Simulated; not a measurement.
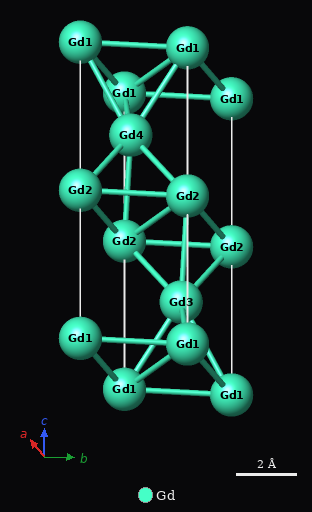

Starting structure of solid Gd (built on the dhcp type) (coarse preliminary run). The picture is a ball-and-stick view of the cell of the calculation, seen from a free direction.

All numbers below come from an electronic-structure code, DFT PBE, scalar-relativistic, plane waves, PAW.

Input
```yaml
crystal:
  lattice:
    - [3.6242794494, 0.0, 0.0]
    - [-1.8121397247, 3.1387180736, 0.0]
    - [0.0, 0.0, 11.661143162]
  atoms:
    - { symbol: Gd, position: [0.0, 0.0, 0.0], spin: 7.0 }
    - { symbol: Gd, position: [0.0, 0.0, 0.5], spin: 7.0 }
    - { symbol: Gd, position: [0.3333333333, 0.6666666667, 0.25], spin: 7.0 }
    - { symbol: Gd, position: [0.6666666667, 0.3333333333, 0.75], spin: 7.0 }
basis:
  ecutwfc: 600
  ecutrho_ratio: 5
kpoints:
  mp_grid: { grid: [6, 6, 2] }
hamiltonian:
  xc: pbe
scf:
  occupations: { method: gaussian, width: 0.05 }
output:
  forces: true
  stress: true
  eigenvalues: true
  populations: true
magnetization:
  spin_polarized: true
relax:
  f_tol: 0.03
  max_steps: 60
  cell: { stress_tol: 0.3 }
```

Q: What does the optimiser find from here?

A: After 1 accepted move (2 points after the start) the energy has fallen by 0.9 meV per atom. All forces vanish by symmetry, so only the cell relaxes. Pressure: −0.50 GPa at the start and −0.08 GPa at the end. At 1 point the geometry stayed and the basis and grid were re-selected for the new cell (energy shift of less than 0.05 meV per atom at most each time). The atoms keep their places relative to the cell (all moves are under 0.005 Å). The drawn cell changes as follows: a = b 3.624 → 3.604 Å (−0.6 %), c 11.661 → 11.634 Å (−0.2 %); the volume changes by −1.4 %. Among the contacts that change: Gd1–Gd1 3.624 → 3.604 Å, Gd1–Gd3 3.589 → 3.576 Å. The space group stays P6_3/mmc (No. 194). The run may lie on a higher electronic state than the lowest, so the end point isn't shown to be the ground-state structure. The run took roughly 100 core-seconds on a shared host.

Final geometry:

```
Gd
1.0
     3.60385    0.00000    0.00000
    -1.80193    3.12103    0.00000
     0.00000    0.00000   11.63362
Gd
4
Direct
  0.00000 0.00000 0.00000
  0.00000 0.00000 0.50000
  0.33333 0.66667 0.25000
  0.66667 0.33333 0.75000
```
